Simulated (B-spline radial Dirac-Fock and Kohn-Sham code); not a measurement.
The nobelium atom ([Rn] 5f12 6d2 7s2), which is not the ground configuration. The calculation used the impulse approximation on Dirac–Fock orbitals (average of configuration) (a radial B-spline solver). Open shells are averaged over j.

Predict the main features of the following plot. Compton profiles of the subshells 1s1/2, 2s1/2, 6d5/2 and 7s1/2, per electron.

1s1/2: J(0) = 0.00624, half width 66 a.u., ⟨p⟩ = 138 a.u.; 2s1/2: J(0) = 0.0227, half width 18 a.u., ⟨p⟩ = 48.9 a.u.; 6d5/2: J(0) = 0.508, half width 0.88 a.u., ⟨p⟩ = 1.41 a.u.; 7s1/2: J(0) = 1.57, half width 0.26 a.u., ⟨p⟩ = 0.706 a.u. Of these the tallest at pz = 0 is 7s1/2.

The result:

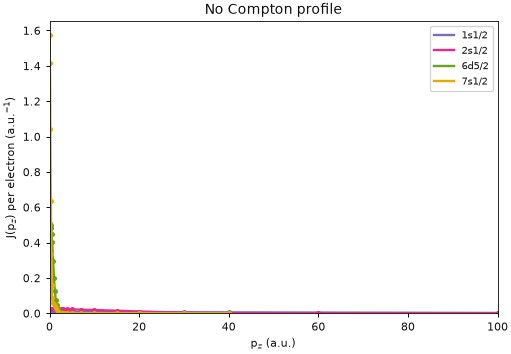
